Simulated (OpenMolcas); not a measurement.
**C₂H₃F₃O: excited-state calculation (part 2 of 2)**

The same run, continued: C₂H₃F₃O, SMILES OCC(F)(F)F; CASSCF/ANO-RCC-VDZ, DKH2 (OpenMolcas 26.06). The geometry comes from this level: GFN2-xTB.

Geometry of the input (Å):
```
O  0.2981  -1.5087  -0.5059
C  0.1352  -0.5380  0.4772
C  -0.3454  0.7940  -0.1060
F  -1.5552  0.7193  -0.6633
F  0.4956  1.2296  -1.0616
F  -0.3988  1.7501  0.8309
H  0.9319  -1.2087  -1.1697
H  -0.6258  -0.9052  1.1699
H  1.0644  -0.3324  1.0286
```

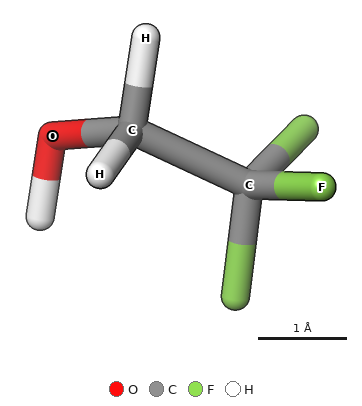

*The input geometry (stick view, seen at a tilt).*

## What the program printed, continued
```
          iter iter root      energy       change     param      element    value   shift minimum  type update hh:mm:ss
 Nr of preliminary CI iterations:   4
        1   1  101    0  -450.72497865    0.00E+00   2.48E-01*  10  57 1  6.65E-02*  0.20   0.00    SX    NO    0:00:01
        2   7   43    0  -450.76581372   -4.08E-02* -2.47E-01*  10  57 1 -3.92E-02*  0.12   0.00    SX    NO    0:00:00
        3   6   13    0  -450.78518496   -1.94E-02*  2.32E-01*  10  57 1  1.95E-02*  0.11   0.00    SX    NO    0:00:00
        4   5   42    0  -450.79974898   -1.46E-02* -1.17E-01*  10  49 1  4.15E-03*  0.10   0.00    SX    NO    0:00:00
        5   4   21    0  -450.80820548   -8.46E-03* -1.19E-01*  23  32 1 -2.87E-03*  0.10   2.30    QN   YES    0:00:00
        6   6   20    0  -450.81473980   -6.53E-03*  9.26E-02   10  25 1  3.98E-03*  0.09   1.74    QN   YES    0:00:00
        7   7   27    0  -450.81847233   -3.73E-03*  1.17E-01*  10  57 1  5.21E-03*  0.08   1.97    QN   YES    0:00:00
        8   6   47    0  -450.82190079   -3.43E-03*  1.72E-01*  10  57 1  6.34E-03*  0.08   2.24    QN   YES    0:00:00
        9   6   38    0  -450.82574441   -3.84E-03*  1.46E-01*  10  57 1  7.30E-03*  0.07   1.71    QN   YES    0:00:00
       10   6  101    0  -450.82894075   -3.20E-03*  7.76E-02   10  57 1  6.96E-03*  0.07   1.78    QN   YES    0:00:00
       11   5   26    0  -450.83285726   -3.92E-03*  6.93E-02   10  29 1  5.12E-03*  0.07   2.50    QN   YES    0:00:00
       12   5   35    0  -450.83771383   -4.86E-03*  4.34E-02   20  30 1  3.71E-03*  0.07   1.90    LS   YES    0:00:00
       13   5   24    0  -450.83916962   -1.46E-03*  6.08E-02   20  30 1  3.37E-03*  0.07   1.54    QN   YES    0:00:00
       14   5   19    0  -450.83978350   -6.14E-04*  2.94E-02   11  29 1 -2.74E-03*  0.08   1.28    QN   YES    0:00:00
       15   5   20    0  -450.83961995    1.64E-04* -4.33E-02   12  29 1  1.92E-03*  0.08  -0.50    SX   YES    0:00:00
       16   6   19    0  -450.84059941   -9.79E-04* -4.89E-02   11  29 1 -1.34E-03*  0.08   2.50    LS   YES    0:00:00
       17   5   20    0  -450.84115793   -5.59E-04* -2.61E-02   15  27 1  1.81E-03*  0.08   1.42    QN   YES    0:00:00
       18   5   19    0  -450.84140325   -2.45E-04* -1.72E-02   10  25 1 -1.50E-03*  0.08   1.73    LS   YES    0:00:00
       19   5   19    0  -450.84145677   -5.35E-05* -8.17E-03   10  25 1 -1.53E-03*  0.07   1.11    QN   YES    0:00:00
       20   6   19    0  -450.84153221   -7.54E-05* -1.09E-02   10  25 1 -1.37E-03*  0.08   2.45    LS   YES    0:00:00
       21   6   19    0  -450.84157384   -4.16E-05* -8.27E-03   10  25 1 -1.13E-03*  0.08   1.11    QN   YES    0:00:00
       22   6   18    0  -450.84162024   -4.64E-05* -2.26E-02   10  25 1 -8.57E-04*  0.07   2.15    QN   YES    0:00:00
       23   7   18    0  -450.84169173   -7.15E-05*  3.11E-02   20  30 1  6.24E-04*  0.07   1.77    QN   YES    0:00:00
       24   7   18    0  -450.84175215   -6.04E-05*  5.45E-02   15  27 1  7.85E-04*  0.07   2.17    QN   YES    0:00:00
       25   7   19    0  -450.84183786   -8.57E-05*  1.06E-01*  10  25 1  1.16E-03*  0.07   2.44    QN   YES    0:00:00
       26   8   19    0  -450.84200554   -1.68E-04*  2.24E-01*  10  25 1  2.37E-03*  0.08   2.50    QN   YES    0:00:00
       27   8   21    0  -450.84232330   -3.18E-04*  1.21E-01*  10  25 1  5.17E-03*  0.09   1.08    QN   YES    0:00:00
       28   7   22    0  -450.84249079   -1.67E-04*  5.68E-02   10  25 1  6.56E-03*  0.09   1.05    QN   YES    0:00:00
       29   7   22    0  -450.84309848   -6.08E-04*  8.31E-02   10  25 1  6.63E-03*  0.10   2.29    QN   YES    0:00:00
       30   6   17    0  -450.84403985   -9.41E-04* -3.37E-02   10  25 1  6.02E-03*  0.10   1.86    QN   YES    0:00:00
       31   6   21    0  -450.84488374   -8.44E-04*  1.16E-01*  10  25 1  3.91E-03*  0.10   1.56    QN   YES    0:00:00
       32   6   21    0  -450.84533067   -4.47E-04*  3.68E-02   10  25 1  2.71E-03*  0.10   1.03    QN   YES    0:00:00
       33   6   21    0  -450.84591750   -5.87E-04*  1.99E-02   24  32 1  2.03E-03*  0.10   1.42    QN   YES    0:00:00
       34   6   20    0  -450.84627199   -3.54E-04* -1.91E-02   24  32 1  1.22E-03*  0.10   1.66    QN   YES    0:00:00
       35   6   18    0  -450.84648216   -2.10E-04*  1.58E-02   10  25 1 -1.69E-03*  0.10   1.41    QN   YES    0:00:00
       36   6   18    0  -450.84660031   -1.18E-04*  2.11E-02   10  25 1 -1.75E-03*  0.10   1.85    QN   YES    0:00:00
       37   6   18    0  -450.84671012   -1.10E-04*  2.04E-02   10  25 1 -1.61E-03*  0.10   1.79    QN   YES    0:00:00
       38   6   17    0  -450.84678503   -7.49E-05*  1.35E-02   10  25 1 -1.17E-03*  0.10   1.67    QN   YES    0:00:00
       39   6   17    0  -450.84682416   -3.91E-05* -5.88E-03   10  25 1 -6.75E-04*  0.10   1.55    QN   YES    0:00:00
       40   6   16    0  -450.84684106   -1.69E-05*  3.63E-03   10  25 1 -2.78E-04*  0.10   1.47    QN   YES    0:00:00
       41   6   15    0  -450.84684665   -5.59E-06*  1.53E-03   13  30 1  9.70E-05   0.10   1.35    QN   YES    0:00:00
       42   5   14    0  -450.84684818   -1.54E-06*  1.23E-03   15  30 1 -5.77E-05   0.10   1.42    QN   YES    0:00:00
       43   5   13    0  -450.84684869   -5.05E-07*  5.96E-04    9  60 1  4.38E-05   0.10   1.34    QN   YES    0:00:00
       44   5   12    0  -450.84684885   -1.68E-07* -2.91E-04   25  49 1  2.39E-05   0.10   1.41    QN   YES    0:00:00
       45   4   11    0  -450.84684892   -6.59E-08*  2.57E-04   20  30 1 -2.23E-05   0.10   1.50    QN   YES    0:00:00
       46   4   11    0  -450.84684895   -3.34E-08*  2.70E-04   20  30 1 -2.30E-05   0.10   1.59    QN   YES    0:00:00
       47   4   11    0  -450.84684897   -2.00E-08* -1.82E-04   13  30 1  1.29E-05   0.10   1.52    QN   YES    0:00:00
       48   3   10    0  -450.84684898   -9.68E-09  -9.42E-05   14  30 1  7.29E-06   0.10   1.38    QN   YES    0:00:00
      Convergence after 48 iterations
       49   3   10    0  -450.84684899   -5.20E-09  -9.42E-05   10  25 1 -7.06E-06   0.10   1.38    QN   YES    0:00:00

      ************************************************************************************************************************
                                                      Wave function printout:
                       occupation of active orbitals, and spin coupling of open shells (u,d: Spin up or down)
      ************************************************************************************************************************

      Note: transformation to natural orbitals
      has been made, which may change the order of the CSFs.

      printout of CI-coefficients larger than  0.05 for root  1
      energy=    -451.049251
      conf/sym  1111111111     Coeff  Weight
             1  2222200000  -0.97055 0.94196
             8  222u20d000  -0.07113 0.00506
             9  222u200d00  -0.06948 0.00483
            20  2u222000d0   0.09161 0.00839
           106  222020ud00   0.05059 0.00256
           216  2022200020   0.07798 0.00608
           251  0222200002   0.10549 0.01113

      printout of CI-coefficients larger than  0.05 for root  2
      energy=    -450.778421
      conf/sym  1111111111     Coeff  Weight
             2  2222ud0000  -0.30091 0.09055
             3  2222u0d000   0.92538 0.85632
            44  222ud02000  -0.06079 0.00370
           810  2022u0d020  -0.07693 0.00592
           909  0222u0d002  -0.10164 0.01033

      printout of CI-coefficients larger than  0.05 for root  3
      energy=    -450.712876
      conf/sym  1111111111     Coeff  Weight
             2  2222ud0000  -0.92228 0.85061
             3  2222u0d000  -0.29960 0.08976
            12  22u22d0000  -0.06325 0.00400
            78  2u22du00d0  -0.06141 0.00377
           325  2uu22d00d0   0.05319 0.00283
           809  2022ud0020   0.06898 0.00476
           908  0222ud0002   0.10122 0.01025

      Natural orbitals and occupation numbers for root  1
      sym 1:   1.974406   1.973836   1.998924   1.975506   1.998695   0.001042   0.000214   0.027227   0.024519   0.025632

      Natural orbitals and occupation numbers for root  2
      sym 1:   1.973676   1.970701   1.992964   1.981528   1.007019   0.002177   0.997619   0.018705   0.029597   0.026014

      Natural orbitals and occupation numbers for root  3
      sym 1:   1.973174   1.970139   1.988213   1.976011   1.067222   0.940116   0.002435   0.027542   0.029332   0.025816

      ************************************************************************************************************************
      *                                                    Final results                                                     *
      ************************************************************************************************************************

++    Final optimization conditions:
      ------------------------------

      Average CI energy                            -450.84684899
      RASSCF energy for state  3                   -450.71287570
      Super-CI energy                                -0.00000000
      RASSCF energy change                            0.00000000
      Max change in MO coefficients              -2.340E-04
      Max non-diagonal density matrix element    -9.424E-05
      Maximum BLB matrix element                 -7.062E-06
      (orbital pair  10,  25 in symmetry   1)
      Norm of electronic gradient            1.241E-01
--

      Final state energy(ies):
      ------------------------

::    RASSCF root number  1 Total energy:   -451.04925057
::    RASSCF root number  2 Total energy:   -450.77842069
::    RASSCF root number  3 Total energy:   -450.71287570
      Von Neumann Entropy (Root   1) =  0.30626

      Mulliken population analysis for root number:  1
      -----------------------------------------------

++    Molecular charges:
      ------------------

      Mulliken charges per centre
      ---------------------------

                O1      C2      C3      F4      F5      F6      H7      H8      H9
      Total    8.4612  6.0793  5.1754  9.2750  9.3230  9.3060  0.7418  0.8058  0.8324

      N-E     -0.4612 -0.0793  0.8246 -0.2750 -0.3230 -0.3060  0.2582  0.1942  0.1676

      Total electronic charge=   50.000000

      Total            charge=   -0.000000
--

      Expectation values of various properties for root number:  1
      -----------------------------------------------------------

++    Molecular properties:
      ---------------------

      Charge (e):
                      =   -0.0000
      Dipole Moment (debye):
      Origin of the operator (angstrom)=   -0.2408    0.4674   -0.1958
                   X=  1.4887E+00               Y= -6.3594E-01               Z=  1.5389E+00           Total=  2.2336E+00
      Quadrupole Moment (debye*angstrom):
      Origin of the operator (angstrom)=   -0.2408    0.4674   -0.1958
                  XX= -3.3361E+01              XY= -1.1259E+00              XZ= -7.6837E-01              YY= -4.1019E+01
                  YZ= -1.8467E+00              ZZ= -3.2724E+01
      In traceless form (debye*angstrom)
                  XX=  3.5103E+00              XY= -1.6889E+00              XZ= -1.1526E+00              YY= -7.9763E+00
                  YZ= -2.7700E+00              ZZ=  4.4660E+00
--

      LoProp population analysis for root number:  1
      -----------------------------------------------

++    LoProp analysis:
      ----------------

++    Static properties:
      ------------------

      LoProp Charges per center

                   O1       C2       C3       F4       F5       F6       H7       H8       H9
      Nuclear      8.0000   6.0000   6.0000   9.0000   9.0000   9.0000   1.0000   1.0000   1.0000
      Electronic  -8.4396  -6.1016  -5.2377  -9.2541  -9.2912  -9.2747  -0.7198  -0.8239  -0.8575

      Total       -0.4396  -0.1016   0.7623  -0.2541  -0.2912  -0.2747   0.2802   0.1761   0.1425
--

      Natural Bond Order analysis for root number:  1

++    Natural Bond Order analysis
      ---------------------------
      Based on LoProp computed density
      -------------------------------------------------------------------------------------
      Atom A       Atom B       Bond Order
      -------------------------------------------------------------------------------------
      NBO located      0.999 non-bonded electrons on atom O1
      NBO located      0.998 non-bonded electrons on atom C2
      NBO located      0.997 non-bonded electrons on atom C3
      NBO located      1.002 non-bonded electrons on atom F4
      NBO located      0.998 non-bonded electrons on atom F4
      NBO located      0.973 non-bonded electrons on atom F4
      NBO located      0.998 non-bonded electrons on atom F5
      NBO located      1.001 non-bonded electrons on atom F5
      NBO located      0.999 non-bonded electrons on atom F6
      NBO located      1.011 non-bonded electrons on atom F6
      NBO located      0.978 non-bonded electrons on atom F6
      The remaining   15.243 electrons are to be considered as diffuse
--

--

      Von Neumann Entropy (Root   2) =  1.30232

      Mulliken population analysis for root number:  2
      -----------------------------------------------

++    Molecular charges:
      ------------------

      Mulliken charges per centre
      ---------------------------

                O1      C2      C3      F4      F5      F6      H7      H8      H9
      Total    7.7815  5.9657  5.1616  9.2581  9.3153  9.3047  1.5437  0.7899  0.8796

      N-E      0.2185  0.0343  0.8384 -0.2581 -0.3153 -0.3047 -0.5437  0.2101  0.1204

      Total electronic charge=   50.000000

      Total            charge=   -0.000000
--

      Expectation values of various properties for root number:  2
      -----------------------------------------------------------

++    Molecular properties:
      ---------------------

      Charge (e):
                      =   -0.0000
      Dipole Moment (debye):
      Origin of the operator (angstrom)=   -0.2408    0.4674   -0.1958
                   X= -1.7777E+00               Y= -4.5954E-01               Z=  4.5561E+00           Total=  4.9122E+00
      Quadrupole Moment (debye*angstrom):
      Origin of the operator (angstrom)=   -0.2408    0.4674   -0.1958
                  XX= -4.5509E+01              XY=  3.5214E+00              XZ=  4.2613E+00              YY= -4.6253E+01
                  YZ= -6.0505E+00              ZZ= -4.1893E+01
      In traceless form (debye*angstrom)
                  XX= -1.4363E+00              XY=  5.2821E+00              XZ=  6.3919E+00              YY= -2.5522E+00
                  YZ= -9.0757E+00              ZZ=  3.9885E+00
--

      LoProp population analysis for root number:  2
      -----------------------------------------------

++    LoProp analysis:
      ----------------

++    Static properties:
      ------------------

      LoProp Charges per center

                   O1       C2       C3       F4       F5       F6       H7       H8       H9
      Nuclear      8.0000   6.0000   6.0000   9.0000   9.0000   9.0000   1.0000   1.0000   1.0000
      Electronic  -7.9725  -6.0539  -5.2351  -9.2436  -9.3021  -9.2718  -1.1905  -0.8451  -0.8853

      Total        0.0275  -0.0539   0.7649  -0.2436  -0.3021  -0.2718  -0.1905   0.1549   0.1147
--

      Natural Bond Order analysis for root number:  2

++    Natural Bond Order analysis
      ---------------------------
      Based on LoProp computed density
      -------------------------------------------------------------------------------------
      Atom A       Atom B       Bond Order
      -------------------------------------------------------------------------------------
      NBO located      0.995 non-bonded electrons on atom O1
      NBO located      0.996 non-bonded electrons on atom C2
      NBO located      0.997 non-bonded electrons on atom C3
      NBO located      1.001 non-bonded electrons on atom F4
      NBO located      0.998 non-bonded electrons on atom F4
      NBO located      0.971 non-bonded electrons on atom F4
      NBO located      1.000 non-bonded electrons on atom F5
      NBO located      0.990 non-bonded electrons on atom F5
      NBO located      0.999 non-bonded electrons on atom F6
      NBO located      1.011 non-bonded electrons on atom F6
      NBO located      0.978 non-bonded electrons on atom F6
      The remaining   14.245 electrons are to be considered as diffuse
--

--

      Von Neumann Entropy (Root   3) =  1.32900

      Mulliken population analysis for root number:  3
      -----------------------------------------------

++    Molecular charges:
      ------------------

      Mulliken charges per centre
      ---------------------------

                O1      C2      C3      F4      F5      F6      H7      H8      H9
      Total    7.9614  5.7310  5.1325  9.2550  9.3226  9.2982  0.6716  1.2922  1.3355

      N-E      0.0386  0.2690  0.8675 -0.2550 -0.3226 -0.2982  0.3284 -0.2922 -0.3355

      Total electronic charge=   50.000000

      Total            charge=   -0.000000
--

      Expectation values of various properties for root number:  3
      -----------------------------------------------------------

++    Molecular properties:
      ---------------------

      Charge (e):
                      =   -0.0000
      Dipole Moment (debye):
      Origin of the operator (angstrom)=   -0.2408    0.4674   -0.1958
                   X=  1.3860E+00               Y= -2.7402E+00               Z= -5.9090E+00           Total=  6.6593E+00
      Quadrupole Moment (debye*angstrom):
      Origin of the operator (angstrom)=   -0.2408    0.4674   -0.1958
                  XX= -4.3890E+01              XY= -4.2822E+00              XZ= -3.6906E+00              YY= -4.0141E+01
                  YZ=  6.4050E+00              ZZ= -5.2837E+01
      In traceless form (debye*angstrom)
                  XX=  2.5991E+00              XY= -6.4233E+00              XZ= -5.5359E+00              YY=  8.2225E+00
                  YZ=  9.6076E+00              ZZ= -1.0822E+01
--

      LoProp population analysis for root number:  3
      -----------------------------------------------

++    LoProp analysis:
      ----------------

++    Static properties:
      ------------------

      LoProp Charges per center

                   O1       C2       C3       F4       F5       F6       H7       H8       H9
      Nuclear      8.0000   6.0000   6.0000   9.0000   9.0000   9.0000   1.0000   1.0000   1.0000
      Electronic  -7.9507  -6.0346  -5.2193  -9.2409  -9.2933  -9.2758  -0.6687  -1.1532  -1.1635

      Total        0.0493  -0.0346   0.7807  -0.2409  -0.2933  -0.2758   0.3313  -0.1532  -0.1635
--

      Natural Bond Order analysis for root number:  3

++    Natural Bond Order analysis
      ---------------------------
      Based on LoProp computed density
      -------------------------------------------------------------------------------------
      Atom A       Atom B       Bond Order
      -------------------------------------------------------------------------------------
      NBO located      0.998 non-bonded electrons on atom O1
      NBO located      0.984 non-bonded electrons on atom C2
      NBO located      0.997 non-bonded electrons on atom C3
      NBO located      1.001 non-bonded electrons on atom F4
      NBO located      0.997 non-bonded electrons on atom F4
      NBO located      0.972 non-bonded electrons on atom F4
      NBO located      0.998 non-bonded electrons on atom F5
      NBO located      1.001 non-bonded electrons on atom F5
      NBO located      0.999 non-bonded electrons on atom F6
      NBO located      1.008 non-bonded electrons on atom F6
      NBO located      0.978 non-bonded electrons on atom F6
      The remaining   12.952 electrons are to be considered as diffuse
--

--

      Average orbitals are written to the RASORB file
      Natural orbitals for root   1 are written to the RASORB.1 file
      Natural orbitals for root   2 are written to the RASORB.2 file
      Natural orbitals for root   3 are written to the RASORB.3 file
      Spin density orbitals for root   1 are written to the SPDORB.1 file
      Spin density orbitals for root   2 are written to the SPDORB.2 file
      Spin density orbitals for root   3 are written to the SPDORB.3 file

--- Stop Module: rasscf /rc=_RC_ALL_IS_WELL_ ---
           step2.RasOrb.3 step2.rasscf.h5 step2.SpdOrb.1 step2.SpdOrb.2 step2.SpdOrb.3 xmldump
--- Module rasscf spent 31 seconds ---

.##################.
.# Happy landing! #.
.##################.

    Timing: Wall=34.46 User=33.02 System=1.43
```

## Summary

```csv
quantity,value
outcome,converged
total energy,−451.049251 hartree
CASSCF energy,−451.049251 hartree
basis functions,60
wall time,35 s
peak memory,0.41 GiB
```

## Notes

Also noted for this run: an active orbital turned away from the chosen space.

Hardware: one thread of Arm Neoverse V2. The host was shared with other jobs.
